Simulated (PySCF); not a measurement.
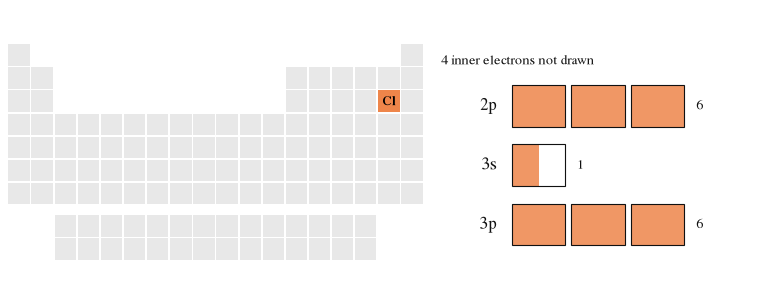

*Left, the place of chlorine in the periodic table; right, the outer shells of the nominal configuration: a box for each of the 2l + 1 orbitals, shaded by the share of the shell that is filled, with the electron count at the right.*

# Atomic calculation, with input and output: Cl

System: Cl, configuration 1s2 2s2 2p6 3s1 3p6, multiplicity 2.
Method: unrestricted PBE0, def2-QZVPPD, non-relativistic, point nucleus (PySCF).

The input:
```python
from pyscf import gto, scf, dft, mp, cc
import basis_set_exchange as bse
mol = gto.M(atom="Cl 0 0 0", charge=0, spin=1, symmetry="D2h",
            basis=gto.basis.parse(bse.get_basis("def2-QZVPPD", elements=["Cl"], fmt="nwchem")))
mf = dft.UKS(mol, xc="PBE0")
mf.irrep_nelec = {'Ag': (3, 2), 'B1u': (2, 2), 'B2u': (2, 2), 'B3u': (2, 2)}
mf.kernel()
```

The script is an equivalent of what the driver set up; the driver started from orbitals of its own, so the log can be shorter than this script's would be, and it computed the properties (radii, ⟨L²⟩, response) afterwards. It held the occupations shell by shell, which the script's counts by irreducible representation don't always enforce.

Hardware: 1 CPU thread, shared host.

Output (extracts):
```
damping factor = 0
level_shift factor = 0
DIIS = <class 'pyscf.scf.diis.CDIIS'>
diis_start_cycle = 1
diis_space = 10
diis_damp = 0
SCF conv_tol = 1e-09
SCF conv_tol_grad = None
number electrons alpha = 9  beta = 8
XC functionals = PBE0
    C. Adamo and V. Barone.,  J. Chem. Phys. 110, 6158 (1999)
    M. Ernzerhof and G. E. Scuseria.,  J. Chem. Phys. 110, 5029 (1999)
cycle= 1 E= -459.537811977692  delta_E= -0.00701  |g|= 0.0316  |ddm|= 0.105
cycle= 2 E= -459.538211847131  delta_E= -0.0004  |g|= 0.0235  |ddm|= 0.0452
cycle= 3 E= -459.538419096009  delta_E= -0.000207  |g|= 0.00243  |ddm|= 0.0151
cycle= 4 E= -459.538423715634  delta_E= -4.62e-06  |g|= 0.000788  |ddm|= 0.00291
cycle= 5 E= -459.53842430639  delta_E= -5.91e-07  |g|= 2.16e-05  |ddm|= 0.00135
cycle= 6 E= -459.538424306854  delta_E= -4.65e-10  |g|= 8.75e-07  |ddm|= 4.23e-05
converged SCF energy = -459.538424306854  <S^2> = 0.75589613  2S+1 = 2.0058875
```

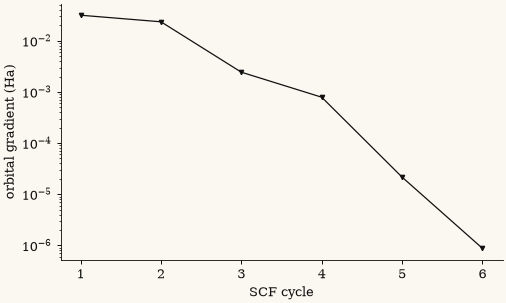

*Convergence: orbital gradient against the SCF cycle.*

The residual falls at every step. It goes from 0.032 to 8.8×10⁻⁷ in 6 steps.

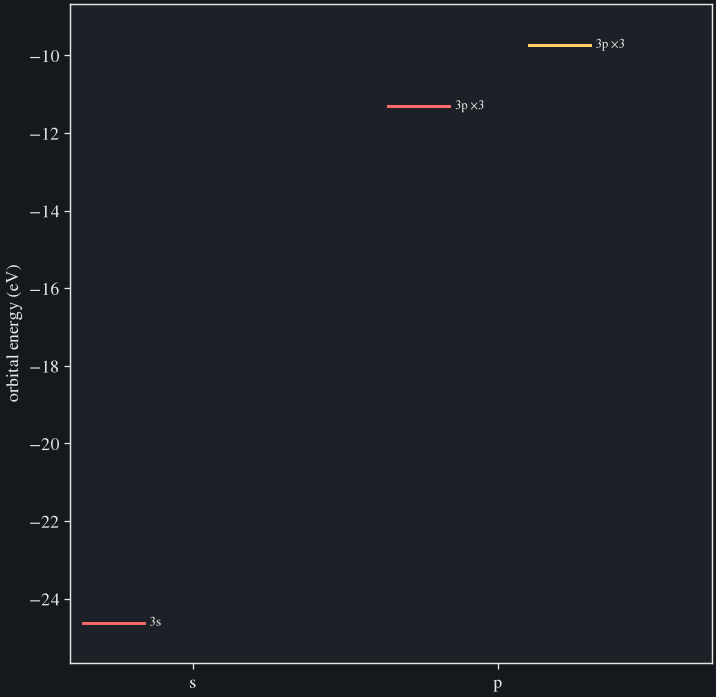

*Orbital energies of the mean field, from the top down to −24.6 eV, by angular momentum, α spin at the left of each column and β at the right; ×n counts the orbitals under one label. Empty levels that the record names by l alone aren't drawn.*

The highest filled orbital is 3p β at −9.73 eV, the lowest empty one s β at −19.7 eV.

Key numbers:

- outcome: converged
- total energy: −459.538424 hartree
- kinetic energy: 458.889483 hartree
- ⟨S²⟩: 0.756
- SCF iterations: 6
- CPU time: 5.5 s (integrals apart)

Notes:

The driver held the occupations shell by shell, and empty s levels lie below the filled 3p. This is not the ground configuration of the species. To bear in mind: unstable response matrix: no polarizability.
